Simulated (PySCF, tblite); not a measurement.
# C2H6Mn radical: changes of charge, part 2 of 4

tblite 0.8.0 and PySCF 2.14.0. Atoms count from 0.

## 7. Relaxing the molecule with GFN2-xTB

This step treats C₂H₆Mn+.

Job settings and geometry (Å):

```
{"job": {"kind": "relax", "xc": "GFN2-xTB", "basis": "xTB"}, "charge": 1, "multiplicity": 1}
Mn     0.833500    -0.497100    -0.012400
C     -0.015900     0.040400     1.619000
H     -0.958900     0.555600     1.630000
H      0.764800     0.687200     2.116500
H     -0.117300    -0.940300     2.205000
C     -0.044600    -0.005200    -1.661700
H     -0.970300     0.591700    -1.640400
H     -0.205500    -0.972700    -2.159200
H      0.768000     0.566000    -2.195900
```

The log of the run:

```text
step      E/eV     max force
  0    -260.22386    1.428
  1    -260.26426    0.382
  2    -260.26917    0.172
  3    -260.27140    0.181
  4    -260.27371    0.154
  5    -260.27520    0.141
  6    -260.27684    0.148
  7    -260.27879    0.170
  8    -260.28201    0.256
  9    -260.28642    0.251
 10    -260.29121    0.272
 11    -260.29640    0.267
 12    -260.30307    0.363
 13    -260.31267    0.563
 14    -260.32813    0.672
 15    -260.34365    0.593
 16    -260.36542    0.563
 17    -260.40618    0.681
 18    -260.43691    0.954
 19    -260.49148    1.679
 20    -260.56401    0.634
 21    -260.60938    0.571
 22    -260.68708    1.485
 23    -260.77573    0.994
 24    -260.82875    0.921
 25    -260.89403    0.506
 26    -260.92683    0.566
 27    -260.95638    0.346
 28    -260.96156    0.206
 29    -260.96281    0.089
 30    -260.96320    0.050
 31    -260.96344    0.058
 32    -260.96379    0.074
 33    -260.96416    0.077
 34    -260.96455    0.058
 35    -260.96486    0.062
 36    -260.96513    0.050
 37    -260.96539    0.069
 38    -260.96562    0.064
 39    -260.96579    0.034
 40    -260.96587    0.018
 41    -260.96589    0.012
 42    -260.96590    0.007
```

Relaxation path: (not every step is listed)

| step | energy from step 0 (eV) | largest force (eV/Å) |
| --- | --- | --- |
| 0 | 0.0000 | 1.4278 |
| 1 | -0.0404 | 0.3823 |
| 2 | -0.0453 | 0.1719 |
| 3 | -0.0475 | 0.1809 |
| 4 | -0.0498 | 0.1541 |
| 5 | -0.0513 | 0.1405 |
| 6 | -0.0530 | 0.1482 |
| 7 | -0.0549 | 0.1699 |
| 8 | -0.0582 | 0.2559 |
| 10 | -0.0673 | 0.2719 |
| 12 | -0.0792 | 0.3633 |
| 14 | -0.1043 | 0.6717 |
| 16 | -0.1416 | 0.5630 |
| 18 | -0.2131 | 0.9536 |
| 20 | -0.3401 | 0.6335 |
| 22 | -0.4632 | 1.4849 |
| 24 | -0.6049 | 0.9212 |
| 26 | -0.7030 | 0.5661 |
| 28 | -0.7377 | 0.2058 |
| 30 | -0.7393 | 0.0501 |
| 32 | -0.7399 | 0.0738 |
| 34 | -0.7407 | 0.0581 |
| 36 | -0.7413 | 0.0496 |
| 37 | -0.7415 | 0.0690 |
| 38 | -0.7418 | 0.0635 |
| 39 | -0.7419 | 0.0341 |
| 40 | -0.7420 | 0.0183 |
| 41 | -0.7420 | 0.0122 |
| 42 | -0.7420 | 0.0068 |

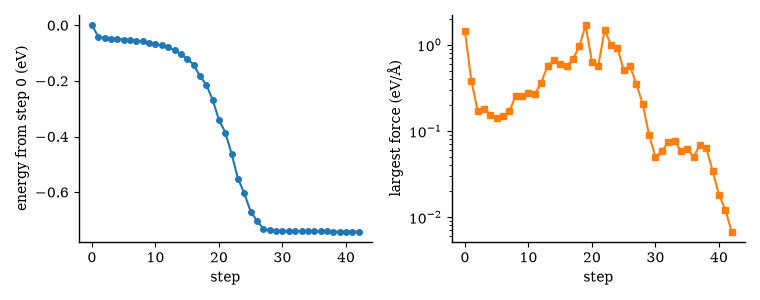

Energy and largest force along the relaxation.

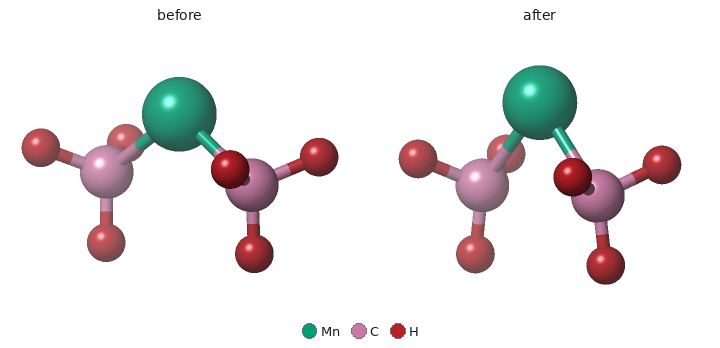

Before and after, at one scale.

Distances of close pairs at the start and the end, largest changes first:

| bond | before (Å) | after (Å) | change (Å) |
| --- | --- | --- | --- |
| Mn0–C5 | 1.932 | 1.894 | -0.038 |
| C5–H7 | 1.100 | 1.133 | +0.033 |
| Mn0–C1 | 1.916 | 1.894 | -0.022 |
| C5–H6 | 1.102 | 1.088 | -0.014 |
| C1–H4 | 1.147 | 1.133 | -0.014 |
| C1–H2 | 1.075 | 1.088 | +0.013 |
| C5–H8 | 1.128 | 1.134 | +0.006 |
| C1–H3 | 1.129 | 1.132 | +0.003 |

The final coordinates are the input of the step that follows.

## 8. Harmonic vibrations with GFN2-xTB

Job settings and geometry (Å):

```
{"job": {"kind": "ir", "xc": "GFN2-xTB", "basis": "xTB"}, "charge": 1, "multiplicity": 1}
Mn     1.099145    -0.653862    -0.010533
C     -0.072143     0.068867     1.291158
H     -1.015554     0.592370     1.427504
H      0.756585     0.705110     1.727490
H     -0.146888    -0.945418     1.791093
C     -0.089631     0.037550    -1.313050
H     -1.004386     0.609608    -1.450591
H     -0.238279    -0.990924    -1.763334
H      0.764863     0.602240    -1.798694
```

The log of the run:

```text
mode    cm-1     km/mol
  1     140.8      0.09
  2     174.3     11.38
  3     178.5      7.30
  4     396.4     41.07
  5     410.8     37.54
  6     440.9      0.21
  7     497.5     61.96
  8     676.4      0.77
  9     722.6      8.21
 10    1123.0      0.80
 11    1142.6    121.09
 12    1266.5      1.93
 13    1275.8      5.44
 14    1369.7      0.13
 15    1378.9     57.44
 16    2509.3     17.05
 17    2540.9     10.60
 18    2556.6    152.19
 19    2591.8      0.19
 20    3042.5     17.09
 21    3050.9     32.72
ZPE 164.407  H(298)-E 182.931  G(298)-E 91.162 kJ/mol  S 307.79 J/(mol K)
```

Which atoms move in the most intense modes:

| cm⁻¹ | km/mol | atoms |
| --- | --- | --- |
| 396 | 41.1 | H3 29 %, H7 26 %, C1 11 %, C5 11 % |
| 411 | 37.5 | H8 32 %, H4 29 % |
| 498 | 62.0 | C5 30 %, C1 30 % |
| 1143 | 121.1 | H3 16 %, H4 16 %, H7 16 %, H8 16 % |
| 1379 | 57.4 | H2 30 %, H6 28 % |
| 2557 | 152.2 | H7 31 %, H3 26 %, H8 18 %, H4 16 % |
| 3042 | 17.1 | H6 53 %, H2 39 % |
| 3051 | 32.7 | H2 53 %, H6 39 % |

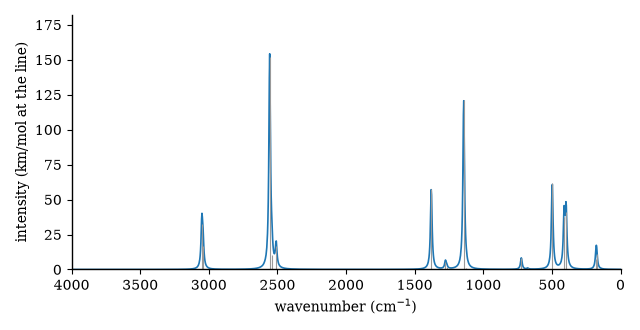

The infrared spectrum from these modes, unscaled. Lines are broadened to a width of 14 cm⁻¹ (Lorentzian).

## 9. Geometry optimisation at BP86-D3(BJ)/def2-SVP

This step treats C₂H₆Mn+.

The job, as its differences from that of step 8:

```diff
@@ -1,2 +1,2 @@
-{"job": {"kind": "ir", "xc": "GFN2-xTB", "basis": "xTB"}, "charge": 1, "multiplicity": 1}
+{"job": {"xc": "BP86", "basis": "def2-SVP", "d3": "d3bj", "grid": 1, "kind": "geom"}, "charge": 1, "multiplicity": 1}
 Mn     1.099145    -0.653862    -0.010533
```

The log of the run:

```text
step   0  E = -1230.37374467  max force = 0.046485
step   1  E = -1230.38270052  max force = 0.013496
step   2  E = -1230.38379292  max force = 0.008457
step   3  E = -1230.38504218  max force = 0.007073
step   4  E = -1230.38565690  max force = 0.006977
step   5  E = -1230.38664370  max force = 0.006741
step   6  E = -1230.38743277  max force = 0.006851
step   7  E = -1230.38775773  max force = 0.003812
step   8  E = -1230.38787599  max force = 0.001359
step   9  E = -1230.38789660  max force = 0.000694
step  10  E = -1230.38790907  max force = 0.000551
step  11  E = -1230.38791420  max force = 0.000427
step  12  E = -1230.38791910  max force = 0.000509
step  13  E = -1230.38792613  max force = 0.000709
step  14  E = -1230.38794204  max force = 0.001504
step  15  E = -1230.38797611  max force = 0.003006
step  16  E = -1230.38800972  max force = 0.002910
step  17  E = -1230.38807907  max force = 0.001097
step  18  E = -1230.38809499  max force = 0.001201
step  19  E = -1230.38811436  max force = 0.001114
step  20  E = -1230.38812591  max force = 0.001036
step  21  E = -1230.38814728  max force = 0.000764
step  22  E = -1230.38817801  max force = 0.000989
step  23  E = -1230.38827411  max force = 0.003221
step  24  E = -1230.38835303  max force = 0.002894
step  25  E = -1230.38865937  max force = 0.001901
step  26  E = -1230.38872934  max force = 0.002167
step  27  E = -1230.38891726  max force = 0.002793
step  28  E = -1230.38907783  max force = 0.003847
step  29  E = -1230.38938959  max force = 0.006818
step  30  E = -1230.38962135  max force = 0.005778
step  31  E = -1230.38999054  max force = 0.001967
step  32  E = -1230.39008199  max force = 0.001741
step  33  E = -1230.39019894  max force = 0.002645
step  34  E = -1230.39025585  max force = 0.002096
step  35  E = -1230.39030083  max force = 0.001572
step  36  E = -1230.39034066  max force = 0.001380
step  37  E = -1230.39035089  max force = 0.000750
step  38  E = -1230.39035753  max force = 0.000252
optimisation converged
```

Run time: 2.6 min. Hardware: 1 thread of Arm Neoverse V1, shared host.

Relaxation path: (not every step is listed)

| step | energy from step 0 (eV) | largest force component (eV/Å) |
| --- | --- | --- |
| 0 | 0.0000 | 2.3904 |
| 1 | -0.2437 | 0.6940 |
| 2 | -0.2734 | 0.4349 |
| 3 | -0.3074 | 0.3637 |
| 4 | -0.3241 | 0.3588 |
| 5 | -0.3510 | 0.3466 |
| 6 | -0.3725 | 0.3523 |
| 7 | -0.3813 | 0.1960 |
| 8 | -0.3845 | 0.0699 |
| 10 | -0.3854 | 0.0283 |
| 12 | -0.3857 | 0.0262 |
| 14 | -0.3863 | 0.0773 |
| 16 | -0.3882 | 0.1496 |
| 18 | -0.3905 | 0.0618 |
| 20 | -0.3913 | 0.0533 |
| 22 | -0.3928 | 0.0509 |
| 24 | -0.3975 | 0.1488 |
| 26 | -0.4078 | 0.1114 |
| 28 | -0.4172 | 0.1978 |
| 30 | -0.4320 | 0.2971 |
| 32 | -0.4446 | 0.0895 |
| 33 | -0.4477 | 0.1360 |
| 34 | -0.4493 | 0.1078 |
| 35 | -0.4505 | 0.0808 |
| 36 | -0.4516 | 0.0710 |
| 37 | -0.4519 | 0.0386 |
| 38 | -0.4521 | 0.0130 |

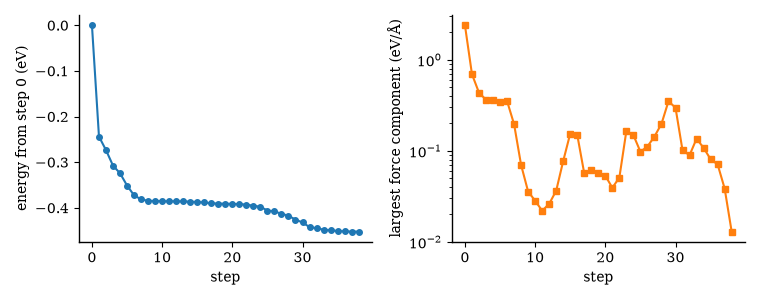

Energy and largest force along the relaxation.

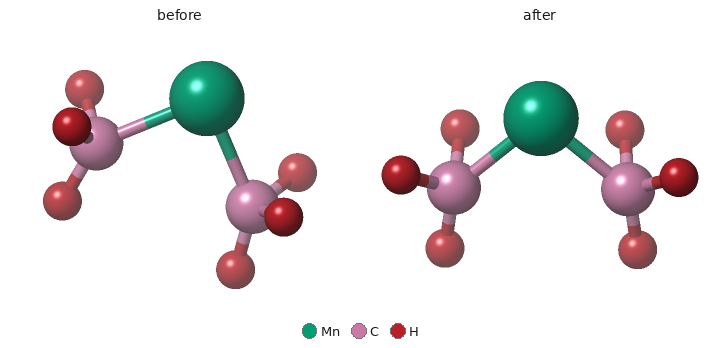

The geometry before (left) and after (right).

Close pairs (by a distance rule), those that changed most:

| bond | before (Å) | after (Å) | change (Å) |
| --- | --- | --- | --- |
| Mn0–H3 | 2.233 | 1.768 | -0.465 |
| Mn0–H8 | 2.211 | 1.760 | -0.451 |
| Mn0–C5 | 1.894 | 1.776 | -0.118 |
| Mn0–C1 | 1.894 | 1.777 | -0.117 |
| C5–H8 | 1.134 | 1.205 | +0.072 |
| C1–H3 | 1.132 | 1.203 | +0.071 |
| C1–H2 | 1.088 | 1.107 | +0.019 |
| C5–H6 | 1.088 | 1.106 | +0.019 |

The end geometry stands in the next job.

| at the end point | value |
| --- | --- |
| point group (found at 0.08 Å tolerance) | Cs |
| rotational constants (GHz, main isotopes) | 15.327, 7.953, 5.603 |

## 10. Single point (C₂H₆Mn radical): B3LYP-D3(BJ)/ma-def2-SVP

Geometry: BP86-D3(BJ)/def2-SVP, that of another charge or spin state.

Job settings and geometry (Å):

```
{"job": {"kind": "sp", "xc": "B3LYP", "basis": "ma-def2-SVP", "d3": "d3bj", "grid": 2}, "charge": 0, "multiplicity": 2}
Mn     0.766045    -0.627887     0.360771
C     -0.617132     0.121688     1.187962
H     -1.425252     0.835063     0.937683
H      0.384883     0.754942     1.393555
H     -0.857560    -0.553124     2.054816
C      0.310771    -0.236908    -1.311203
H     -0.395659     0.443229    -1.823745
H      0.621841    -1.124557    -1.927695
H      1.266360     0.412427    -0.967667
```

The log of the run:

```text
final grid: 67904 points
cycle   1  E = -1230.4942681813  dE = -5.440e-07  |g| = 3.588e-04  |ddm| = 2.595e-03
cycle   2  E = -1230.4942683613  dE = -1.800e-07  |g| = 9.834e-04  |ddm| = 3.573e-03
cycle   3  E = -1230.4942688100  dE = -4.487e-07  |g| = 2.729e-04  |ddm| = 2.275e-03
cycle   4  E = -1230.4942690285  dE = -2.184e-07  |g| = 2.581e-04  |ddm| = 9.179e-04
cycle   5  E = -1230.4942712331  dE = -2.205e-06  |g| = 2.409e-04  |ddm| = 9.767e-03
cycle   6  E = -1230.4942741458  dE = -2.913e-06  |g| = 2.243e-04  |ddm| = 1.451e-02
cycle   7  E = -1230.4942766907  dE = -2.545e-06  |g| = 2.024e-04  |ddm| = 1.463e-02
cycle   8  E = -1230.4942787467  dE = -2.056e-06  |g| = 1.817e-04  |ddm| = 1.316e-02
cycle   9  E = -1230.4942813501  dE = -2.603e-06  |g| = 1.591e-04  |ddm| = 1.942e-02
cycle  10  E = -1230.4942831736  dE = -1.823e-06  |g| = 1.407e-04  |ddm| = 1.631e-02
cycle  11  E = -1230.4942847525  dE = -1.579e-06  |g| = 1.194e-04  |ddm| = 1.711e-02
cycle  12  E = -1230.4942866157  dE = -1.863e-06  |g| = 1.000e-04  |ddm| = 3.025e-02
cycle  13  E = -1230.4942870626  dE = -4.469e-07  |g| = 6.853e-05  |ddm| = 1.562e-02
cycle  14  E = -1230.4942871552  dE = -9.260e-08  |g| = 4.997e-05  |ddm| = 8.714e-03
cycle  15  E = -1230.4942871683  dE = -1.309e-08  |g| = 3.433e-05  |ddm| = 1.077e-03
cycle  16  E = -1230.4942871761  dE = -7.798e-09  |g| = 3.485e-05  |ddm| = 2.531e-03
converged SCF energy = -1230.4942871761
```

Wall time 1.9 min (1 thread of Arm Neoverse V1, shared host).

## 11. Single point (C2H6Mn+): B3LYP-D3(BJ)/ma-def2-SVP

Geometry: BP86-D3(BJ)/def2-SVP.

The job, as its differences from that of step 10:

```diff
@@ -1,2 +1,2 @@
-{"job": {"kind": "sp", "xc": "B3LYP", "basis": "ma-def2-SVP", "d3": "d3bj", "grid": 2}, "charge": 0, "multiplicity": 2}
+{"job": {"kind": "sp", "xc": "B3LYP", "basis": "ma-def2-SVP", "d3": "d3bj", "grid": 2}, "charge": 1, "multiplicity": 1}
 Mn     0.766045    -0.627887     0.360771
```

The log of the run:

```text
coarse grid: 32648 points
cycle   1  E = -1220.7982536463  dE =  8.651e+00  |g| = 4.194e+00  |ddm| = 7.919e+01
cycle   2  E = -1198.5959218420  dE =  2.220e+01  |g| = 7.296e+00  |ddm| = 6.655e+01
cycle   3  E = -1221.8900857387  dE = -2.329e+01  |g| = 5.907e+00  |ddm| = 3.230e+01
cycle   4  E = -1221.8193509952  dE =  7.073e-02  |g| = 5.771e+00  |ddm| = 1.869e+00
cycle   5  E = -1221.7655729375  dE =  5.378e-02  |g| = 5.815e+00  |ddm| = 7.565e-01
cycle   6  E = -1221.3629003070  dE =  4.027e-01  |g| = 5.811e+00  |ddm| = 9.081e-01
cycle   7  E = -1221.5801748862  dE = -2.173e-01  |g| = 5.794e+00  |ddm| = 1.607e+00
cycle   8  E = -1222.0914785141  dE = -5.113e-01  |g| = 5.784e+00  |ddm| = 1.188e+00
cycle   9  E = -1221.9976730634  dE =  9.381e-02  |g| = 5.799e+00  |ddm| = 1.898e-01
cycle  10  E = -1144.6455154748  dE =  7.735e+01  |g| = 1.163e+01  |ddm| = 5.450e+01
cycle  11  E = -1224.1293741207  dE = -7.948e+01  |g| = 4.099e+00  |ddm| = 5.364e+01
cycle  12  E = -1222.0250006802  dE =  2.104e+00  |g| = 5.803e+00  |ddm| = 1.019e+01
cycle  13  E = -1222.7509835940  dE = -7.260e-01  |g| = 5.688e+00  |ddm| = 1.236e+00
cycle  14  E = -1221.9366597985  dE =  8.143e-01  |g| = 5.845e+00  |ddm| = 1.131e+00
cycle  15  E = -1221.7446465933  dE =  1.920e-01  |g| = 5.863e+00  |ddm| = 3.507e-01
cycle  16  E = -1222.1823649869  dE = -4.377e-01  |g| = 5.815e+00  |ddm| = 5.976e-01
cycle  17  E = -1222.2995677024  dE = -1.172e-01  |g| = 5.794e+00  |ddm| = 6.352e-01
cycle  18  E = -1222.0515914487  dE =  2.480e-01  |g| = 5.846e+00  |ddm| = 2.760e-01
cycle  19  E = -1223.5431799516  dE = -1.492e+00  |g| = 5.572e+00  |ddm| = 9.532e-01
cycle  20  E = -1211.4326097648  dE =  1.211e+01  |g| = 8.555e+00  |ddm| = 1.402e+01
cycle  21  E = -1228.8788610691  dE = -1.745e+01  |g| = 2.546e+00  |ddm| = 1.308e+01
cycle  22  E = -1229.5173809945  dE = -6.385e-01  |g| = 1.860e+00  |ddm| = 4.815e+00
cycle  23  E = -1230.2047541257  dE = -6.874e-01  |g| = 3.352e-01  |ddm| = 1.484e+00
cycle  24  E = -1230.2293400634  dE = -2.459e-02  |g| = 1.216e-01  |ddm| = 4.439e-01
cycle  25  E = -1230.2328318605  dE = -3.492e-03  |g| = 3.394e-02  |ddm| = 1.476e-01
cycle  26  E = -1230.2330875791  dE = -2.557e-04  |g| = 1.626e-02  |ddm| = 3.726e-02
cycle  27  E = -1230.2331979054  dE = -1.103e-04  |g| = 4.307e-03  |ddm| = 4.063e-02
cycle  28  E = -1230.2332291962  dE = -3.129e-05  |g| = 2.485e-03  |ddm| = 2.263e-02
cycle  29  E = -1230.2332442102  dE = -1.501e-05  |g| = 1.599e-03  |ddm| = 1.513e-02
cycle  30  E = -1230.2332598198  dE = -1.561e-05  |g| = 9.452e-04  |ddm| = 2.388e-02
final grid: 67904 points
cycle  31  E = -1230.2332828191  dE = -1.778e-06  |g| = 2.016e-03  |ddm| = 6.693e-03
cycle  32  E = -1230.2332708379  dE =  1.198e-05  |g| = 8.582e-03  |ddm| = 9.964e-03
cycle  33  E = -1230.2332852683  dE = -1.443e-05  |g| = 7.401e-04  |ddm| = 7.234e-03
cycle  34  E = -1230.2332857807  dE = -5.124e-07  |g| = 4.575e-04  |ddm| = 1.907e-03
cycle  35  E = -1230.2332872836  dE = -1.503e-06  |g| = 3.612e-04  |ddm| = 8.044e-03
cycle  36  E = -1230.2332878182  dE = -5.345e-07  |g| = 7.997e-05  |ddm| = 7.276e-03
cycle  37  E = -1230.2332878258  dE = -7.607e-09  |g| = 2.077e-05  |ddm| = 6.995e-04
converged SCF energy = -1230.2332878258
```

Wall time 7.5 s (1 thread of Arm Neoverse V1, shared host).

[end of part 2 of 4]
